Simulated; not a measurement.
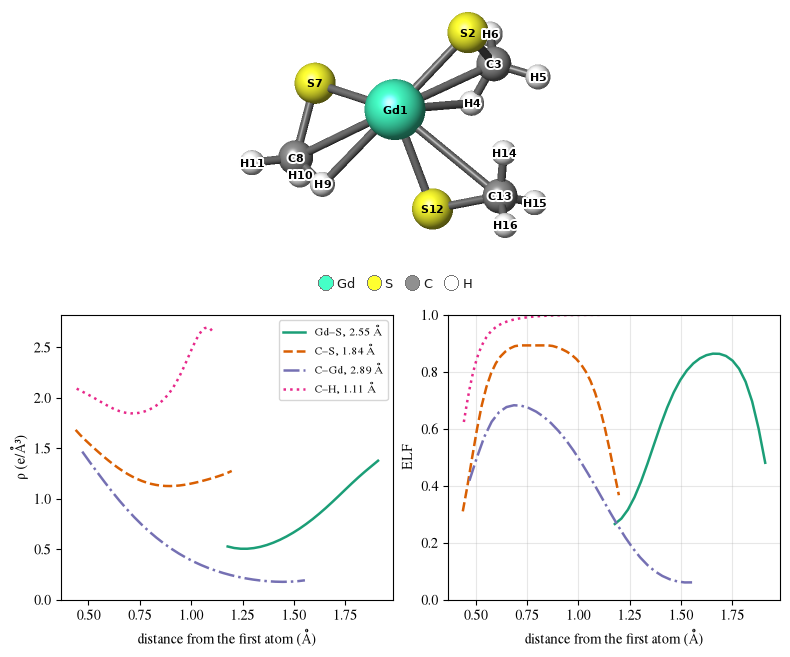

C$_{3}$H$_{9}$GdS$_{3}$ (octet). Total electron density and ELF along straight lines between neighbouring atoms. The curves leave out the atomic cores. The structure is drawn too.

Geometry: PBE-D4/def2-SVP.

Computed with UKS PBE0-D4/def2-TZVP.

```xyz
16

Gd    0.2658    0.9792    0.6594
S     2.7297    0.2859    0.8110
C     2.2236   -0.6757   -0.6764
H     1.1171   -0.6482   -0.9103
H     2.4433   -1.7522   -0.5371
H     2.7457   -0.3059   -1.5794
S    -0.1859    2.8993   -0.9508
C    -1.9775    2.4941   -0.8010
H    -2.1935    1.6617   -0.0804
H    -2.3824    2.1698   -1.7788
H    -2.5383    3.3823   -0.4508
S    -1.4543   -0.9301    0.5143
C    -0.3665   -2.1852    1.3181
H     0.6227   -1.7703    1.6196
H    -0.1848   -3.0241    0.6179
H    -0.8647   -2.5805    2.2247
```

Compare the contacts.

Answer. Gd–S (2.55 Å): the density is about 0.5 e/Å³ at the midpoint; the ELF peaks at about 0.85 in the valence shell of S, 0.9 Å from its nucleus, and is about 0.35 at the midpoint.
C–S (1.84 Å): ρ is about 1.1 e/Å³ halfway; the ELF peaks at about 0.90 between the atoms (a shared electron pair).
C–Gd (2.89 Å): the density is about 0.18 e/Å³ at the midpoint; the ELF is about 0.05 at the midpoint.
C–H (1.11 Å): the density is about 2 e/Å³ at the midpoint; the ELF climbs to about 1 towards the hydrogen, as it does in any bond to H: a covalent bond by its length.

The PBE0-D4/def2-TZVP single point behind this (16 atoms in its input) took 44 s on 4 threads of Arm Neoverse V2. Launch command: `dft run in.yaml --threads 4 --pin off --events-out ev --progress --plain --max-ram 6963MiB`. The host was shared, and the program was a development build.
